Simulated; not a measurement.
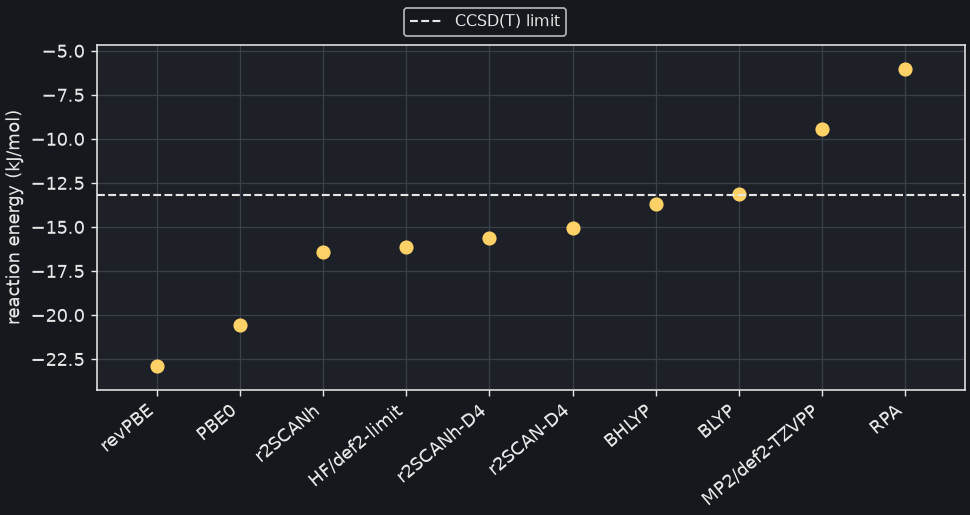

Electronic reaction energy of C₂H₇AlClN (C[N](C)[AlH][Cl]) + CH₄S (CS) → CH₄AlClS (C[S][AlH][Cl]) + C₂H₇N (CNC) (SMILES in brackets) at several levels (functionals in def2-TZVPP unless a basis is named), isolated molecules at PBE0-D4 triple-zeta geometries, minima by their frequencies, no zero-point or thermal terms. The line is frozen-core CCSD(T) at the basis limit (MP2 extrapolated from triple and quadruple zeta, plus CCSD(T) less MP2 in a smaller set). RPA holds a correlation term that converges slowly with the basis, so part of the distance to the limit is basis error. No dispersion term is added to revPBE, PBE0, r2SCANh, BHLYP and BLYP. The distance of MP2/def2-TZVPP to the limit includes basis error.

### What range do the values span, the line included?

From −22.9 kJ/mol (revPBE) to −6.0 kJ/mol (RPA).

### What do zero-point energy and temperature add?

Zero-point change 8.3 kJ/mol; at 298.15 K and 1 bar the CCSD(T) limit plus thermal terms gives an enthalpy of reaction of −5.0 and a free energy of −7.8 kJ/mol (harmonic PBE0-D4 modes, ideal gas).

Note: one conformer of each flexible molecule.
